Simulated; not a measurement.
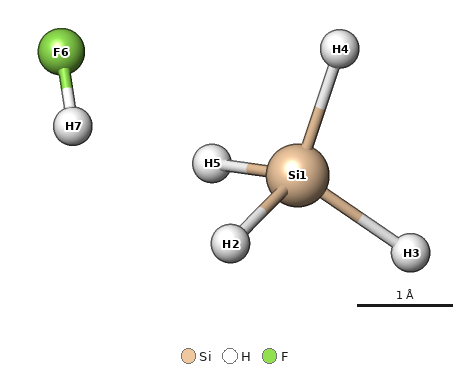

**Figure 1.** The structure as given in the input (ball-and-stick view, seen at a tilt; atoms are numbered from 1 in the order of the input). Bond lengths as drawn: F–H 0.93 Å and H–Si 1.48 to 1.49 Å.

Nudged elastic band of SiH5F

System: SiH5F.
Method: RKS CAM-B3LYP-D4/def2-SVP.

It belongs to a series of runs on one base structure; here: band between the two ends. Figures and captions count atoms from 1; the log counts them from 0 in places.

**Input file**
```yaml
crystal:
  periodic: [false, false, false]
  atoms:
    - { symbol: Si, position_ang: [0.273168, 0.0, -0.110041] }
    - { symbol: H, position_ang: [0.271482, -1.0e-06, 1.383098] }
    - { symbol: H, position_ang: [1.692323, 0.0, -0.557817] }
    - { symbol: H, position_ang: [-0.403036, 1.222858, -0.607823] }
    - { symbol: H, position_ang: [-0.403036, -1.222858, -0.607825] }
    - { symbol: F, position_ang: [-2.416627, -4.0e-06, 1.234221] }
    - { symbol: H, position_ang: [-1.779974, 5.0e-06, 1.906586] }
basis:
  gaussian: { orbitals: def2-SVP }
hamiltonian:
  xc: cam_b3lyp
  dispersion: d4
neb:
  order_check: false
  images: 5
  f_tol: 0.03
  max_iterations: 60
  final_atoms:
    - { symbol: Si, position_ang: [-0.22952926, -4.9e-07, -0.74611425] }
    - { symbol: H, position_ang: [-0.60809546, 1.43e-06, 3.46380333] }
    - { symbol: H, position_ang: [1.12235281, 3.1e-07, -0.13374904] }
    - { symbol: H, position_ang: [-0.43147796, 1.21882903, -1.56730593] }
    - { symbol: H, position_ang: [-0.43147706, -1.21883097, -1.56730473] }
    - { symbol: F, position_ang: [-1.33125577, -3.1e-07, 0.44984563] }
    - { symbol: H, position_ang: [-0.85621731, 9.9e-07, 2.741224] }
  initial_path:
    images:
      - { positions_ang: [[0.273168, 0.0, -0.110041], [0.271482, -1.0e-06, 1.383098], [1.692323, 0.0, -0.557817], [-0.403036, 1.222858, -0.607823], [-0.403036, -1.222858, -0.607825], [-2.416627, -4.0e-06, 1.234221], [-1.779974, 5.0e-06, 1.906586]] }
      - { positions_ang: [[0.18552956, 0.0, -0.06968068], [0.16776597, -4.8e-07, 1.52884916], [1.59486135, 9.0e-08, -0.51754592], [-0.48994966, 1.21237188, -0.56986261], [-0.48994943, -1.21237212, -0.56986369], [-2.21078547, -2.78e-06, 1.00859627], [-1.52317233, 3.41e-06, 1.82990647]] }
      - { positions_ang: [[0.09789111, 0.0, -0.02932036], [0.06404995, 4.0e-08, 1.67460031], [1.49739971, 1.8e-07, -0.47727483], [-0.57686332, 1.20188577, -0.53190222], [-0.57686286, -1.20188623, -0.53190239], [-2.00494394, -1.57e-06, 0.78297154], [-1.26637065, 1.82e-06, 1.75322694]] }
      - { positions_ang: [[0.01025267, 0.0, 0.01103997], [-0.03966608, 5.5e-07, 1.82035147], [1.39993806, 2.7e-07, -0.43700375], [-0.66377698, 1.19139965, -0.49394183], [-0.66377628, -1.19140035, -0.49394108], [-1.79910241, -3.5e-07, 0.55734682], [-1.00956898, 2.3e-07, 1.67654741]] }
      - { positions_ang: [[-0.06967464, -1.6e-07, -0.24134477], [-0.22914254, 8.5e-07, 2.36816876], [1.30740965, 2.8e-07, -0.33591885], [-0.58634397, 1.20054278, -0.85172986], [-0.58634321, -1.20054389, -0.85172897], [-1.64315353, -3.4e-07, 0.52151309], [-0.95845176, 4.8e-07, 2.03143961]] }
      - { positions_ang: [[-0.14960195, -3.3e-07, -0.49372951], [-0.418619, 1.14e-06, 2.91598604], [1.21488123, 3.0e-07, -0.23483394], [-0.50891096, 1.20968591, -1.2095179], [-0.50891013, -1.20968743, -1.20951685], [-1.48720465, -3.2e-07, 0.48567936], [-0.90733453, 7.3e-07, 2.38633181]] }
      - { positions_ang: [[-0.22952926, -4.9e-07, -0.74611425], [-0.60809546, 1.43e-06, 3.46380333], [1.12235281, 3.1e-07, -0.13374904], [-0.43147796, 1.21882903, -1.56730593], [-0.43147706, -1.21883097, -1.56730473], [-1.33125577, -3.1e-07, 0.44984563], [-0.85621731, 9.9e-07, 2.741224]] }
```

Machine: 1 thread of Arm Neoverse V1, 24 GiB of memory available, shared host.

Launch command:
```bash
dft run input.yaml --threads 1 --pin off --max-ram 2048MiB --backend cpu --events-out ev --progress --plain --runs-dir out
```

**Log**
```
Engine: dft, aarch64-unknown-linux-gnu
Functional definition: CAM-B3LYP
  parameter alpha = 0.19
  parameter beta = 0.46
  parameter omega = 0.33/bohr
  parameter ac = 0.81
  exchange = (1 - alpha - beta)*b88_x + beta*b88_x_sr(omega) + alpha*exact_x + beta*exact_x_lr(omega)
  correlation = (1 - ac)*vwn5_c + ac*lyp_c
591 factors; integrals over basis functions are off by at most 3.3e-4 eV
225 factors; integrals over basis functions are off by at most 1.3e-6 eV
mean field evaluation 1: about -10668.7958 eV, gradient 2.8e1 eV
mean field evaluation 2: about -10668.6848 eV, gradient 3.2e1 eV
mean field evaluation 4: about -10670.0617 eV, gradient 2.1e-1 eV
mean field evaluation 8: about -10670.0609 eV, gradient 1.1e-3 eV
mean field -10670.06094181 eV, -392.1175071845 hartree, gradient 2.1e-5 eV, S^2 0.000000; 0 other end points of the search recorded, 0 dependent functions left out
the calculation of the forces begins
reference -10670.06104124 eV, -392.1175108384 hartree; 14, 14 occupied and 43, 43 virtual orbitals, 591 factors
589 factors; integrals over basis functions are off by at most 3.5e-4 eV
225 factors; integrals over basis functions are off by at most 8.7e-6 eV
mean field evaluation 16: about -10671.0549 eV, gradient 1.9e-1 eV
mean field -10671.05375215 eV, -392.1539922914 hartree, gradient 5.6e-5 eV, S^2 0.000000; 0 other end points of the search recorded, 0 dependent functions left out
[... from here on the field's lines of each further geometry are left out, up to the last ...]
NEB iter   1: max|band force component| = 5.775e0 eV/Å  barrier→ = 2.8524 eV  barrier← = 3.8429 eV  Δτ_max = 0.2000 Å  (146 SCF iters)
NEB iter   2: max|band force component| = 3.003e0 eV/Å  barrier→ = 1.7809 eV  barrier← = 2.7714 eV  Δτ_max = 0.2000 Å  (131 SCF iters)
NEB iter   3: max|band force component| = 3.022e0 eV/Å  barrier→ = 1.3029 eV  barrier← = 2.2934 eV  Δτ_max = 0.2000 Å  (125 SCF iters)
NEB iter   4: max|band force component| = 1.087e0 eV/Å  barrier→ = 1.5085 eV  barrier← = 2.4990 eV  Δτ_max = 0.1935 Å  (121 SCF iters)
NEB iter   5: max|band force component| = 2.274e0 eV/Å  barrier→ = 1.6924 eV  barrier← = 2.6829 eV  Δτ_max = 0.0950 Å  (117 SCF iters)
NEB iter   6: max|band force component| = 8.670e-1 eV/Å  barrier→ = 1.4403 eV  barrier← = 2.4308 eV  Δτ_max = 0.1171 Å  (112 SCF iters)
NEB iter   7: max|band force component| = 5.885e-1 eV/Å  barrier→ = 1.3671 eV  barrier← = 2.3576 eV  Δτ_max = 0.0306 Å  (114 SCF iters)
NEB iter   8: max|band force component| = 4.820e-1 eV/Å  barrier→ = 1.3451 eV  barrier← = 2.3356 eV  CI = image 2  Δτ_max = 0.0838 Å  (103 SCF iters)
NEB iter   9: max|band force component| = 3.112e-1 eV/Å  barrier→ = 1.3844 eV  barrier← = 2.3749 eV  CI = image 2  Δτ_max = 0.0235 Å  (109 SCF iters)
NEB iter  10: max|band force component| = 8.113e-2 eV/Å  barrier→ = 1.3838 eV  barrier← = 2.3742 eV  CI = image 2  Δτ_max = 0.0042 Å  (98 SCF iters)
NEB iter  11: max|band force component| = 3.733e-2 eV/Å  barrier→ = 1.3835 eV  barrier← = 2.3740 eV  CI = image 2  Δτ_max = 0.0016 Å  (84 SCF iters)
the calculation of the forces begins
reference -10671.04214801 eV, -392.1535658474 hartree; 14, 14 occupied and 43, 43 virtual orbitals, 594 factors
593 factors; integrals over basis functions are off by at most 5.9e-4 eV
225 factors; integrals over basis functions are off by at most 1.1e-6 eV
mean field evaluation 448: about -10668.6712 eV, gradient 4.1e-4 eV
mean field -10668.67115057 eV, -392.0664332985 hartree, gradient 3.7e-5 eV, S^2 0.000000; 1 other end points of the search recorded, 0 dependent functions left out
the calculation of the forces begins
reference -10668.67125243 eV, -392.0664370415 hartree; 14, 14 occupied and 43, 43 virtual orbitals, 593 factors
NEB iter  12: max|band force component| = 6.914e-3 eV/Å  barrier→ = 1.3835 eV  barrier← = 2.3740 eV  CI = image 2  Δτ_max = 0.0000 Å  (187 SCF iters)
```

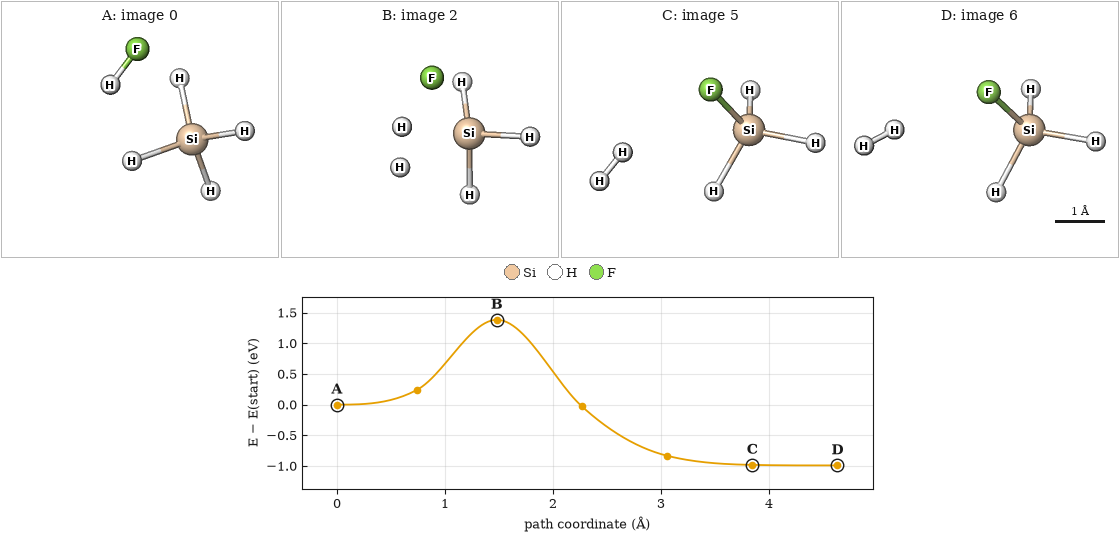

**Figure 2.** Images of the last band (counted from 0; ball-and-stick, seen at a tilt) above the energy along the path; the line is a cubic interpolation that uses the forces. The highest image is number 2, 1.384 eV above the start and 2.374 eV above the end (the climbing image); the end lies 0.990 eV below the start. The path is 4.64 Å long. The band converged in 12 iterations.

```
Total energy: -10668.73227399 eV, -392.0686795427 hartree
Atom 0 at    -0.197637     0.000000    -0.045643 Å, force    -0.000804     0.000005    -0.000644 eV/Å
Atom 1 at     0.052736    -0.000002     1.664332 Å, force     0.006920    -0.000004     0.000999 eV/Å
Atom 2 at     1.301973     0.000002    -0.075227 Å, force    -0.001232    -0.000001     0.001448 eV/Å
Atom 3 at    -0.562517     1.271496    -0.711432 Å, force    -0.000428     0.002165     0.000374 eV/Å
Atom 4 at    -0.562515    -1.271497    -0.711428 Å, force    -0.000428    -0.002166     0.000376 eV/Å
Atom 5 at    -1.873754     0.000003     0.892756 Å, force     0.000450    -0.000003    -0.001438 eV/Å
Atom 6 at    -0.923985    -0.000002     1.627041 Å, force    -0.004477     0.000005    -0.001115 eV/Å
Dipole moment:     0.171119    -0.000001     0.067866 e Å
this run last wrote the band of iteration 12 to [file]
```

**The last band as extended XYZ (Å, eV, eV/Å)**
```
7
Properties=species:S:1:pos:R:3:forces:R:3 image=0 energy=-10670.11567
Si    0.2732    0.0000   -0.1100    0.0004   0.0000   0.0002
H     0.2715    0.0000    1.3831    0.0008   0.0000  -0.0012
H     1.6923    0.0000   -0.5578    0.0001   0.0000   0.0000
H    -0.4030    1.2229   -0.6078   -0.0002   0.0004   0.0004
H    -0.4030   -1.2229   -0.6078   -0.0002  -0.0004   0.0004
F    -2.4166    0.0000    1.2342   -0.0017   0.0000  -0.0024
H    -1.7800    0.0000    1.9066    0.0007   0.0000   0.0025
7
Properties=species:S:1:pos:R:3:forces:R:3 image=1 energy=-10669.87532
Si    0.0873    0.0000   -0.0526    0.3876   0.0000  -0.0095
H     0.1107    0.0000    1.4670    0.0870   0.0000  -0.2737
H     1.5391    0.0000   -0.2987    0.3234   0.0000  -0.3145
H    -0.5166    1.2316   -0.6225    0.0586  -0.0554   0.1231
H    -0.5166   -1.2316   -0.6225    0.0586   0.0554   0.1231
F    -2.1337    0.0000    1.1338   -0.3512   0.0000   0.3399
H    -1.3359    0.0000    1.6358   -0.5640   0.0000   0.0117
7
Properties=species:S:1:pos:R:3:forces:R:3 image=2 energy=-10668.73217
Si   -0.1976    0.0000   -0.0456   -0.0008   0.0000  -0.0006
H     0.0527    0.0000    1.6643    0.0069   0.0000   0.0010
H     1.3020    0.0000   -0.0752   -0.0012   0.0000   0.0014
H    -0.5625    1.2715   -0.7114   -0.0004   0.0022   0.0004
H    -0.5625   -1.2715   -0.7114   -0.0004  -0.0022   0.0004
F    -1.8738    0.0000    0.8928    0.0004   0.0000  -0.0014
H    -0.9240    0.0000    1.6270   -0.0045   0.0000  -0.0011
7
Properties=species:S:1:pos:R:3:forces:R:3 image=3 energy=-10670.14559
Si   -0.3908    0.0000   -0.2444   -0.4108   0.0000  -0.4256
H     0.1103    0.0000    1.9823    0.1214   0.0000   0.6744
H     1.0724    0.0000    0.1199   -0.4901   0.0000   0.4091
H    -0.5602    1.2901   -0.9322    0.0024   0.0389  -0.4681
H    -0.5602   -1.2901   -0.9322    0.0024  -0.0389  -0.4681
F    -1.7794    0.0000    0.6701    0.2021   0.0000  -0.4673
H    -0.6578    0.0000    1.9768    0.5725   0.0000   0.7456
7
Properties=species:S:1:pos:R:3:forces:R:3 image=4 energy=-10670.94902
Si   -0.3831    0.0000   -0.4493   -0.0258   0.0000  -0.1261
H     0.0404    0.0000    2.4615    0.0351   0.0000   0.2706
H     0.8878    0.0000    0.3184   -0.1220   0.0000   0.0504
H    -0.4501    1.2458   -1.2444    0.0045  -0.0270  -0.1848
H    -0.4501   -1.2458   -1.2444    0.0045   0.0270  -0.1848
F    -1.7075    0.0000    0.4970    0.0555   0.0000  -0.0391
H    -0.7032    0.0000    2.3018    0.0483   0.0000   0.2138
7
Properties=species:S:1:pos:R:3:forces:R:3 image=5 energy=-10671.09795
Si   -0.3255    0.0000   -0.6226    0.0007   0.0000  -0.0084
H    -0.2166    0.0000    3.0814   -0.0073   0.0000   0.0298
H     0.9088    0.0000    0.2002    0.0006   0.0000  -0.0094
H    -0.3932    1.2204   -1.4626   -0.0013  -0.0013  -0.0109
H    -0.3932   -1.2204   -1.4626   -0.0013   0.0013  -0.0109
F    -1.6053    0.0000    0.3798    0.0054   0.0000  -0.0027
H    -0.7407    0.0000    2.5269    0.0032   0.0000   0.0126
7
Properties=species:S:1:pos:R:3:forces:R:3 image=6 energy=-10671.10616
Si   -0.2295    0.0000   -0.7461   -0.0157   0.0000   0.0236
H    -0.6081    0.0000    3.4638   -0.0045   0.0000  -0.0135
H     1.1224    0.0000   -0.1337   -0.0052   0.0000  -0.0027
H    -0.4315    1.2188   -1.5673    0.0001  -0.0019   0.0009
H    -0.4315   -1.2188   -1.5673    0.0001   0.0019   0.0009
F    -1.3313    0.0000    0.4498    0.0209   0.0000  -0.0227
H    -0.8562    0.0000    2.7412    0.0043   0.0000   0.0135
```

**Results in brief**

```tsv
quantity	value
outcome	converged
highest image above the start	1.383 eV
highest image above the end	2.374 eV
wall time	83 s
peak memory	0.12 GiB
```

**Notes**

Whether the highest image is a saddle point, and of what order, was not checked.
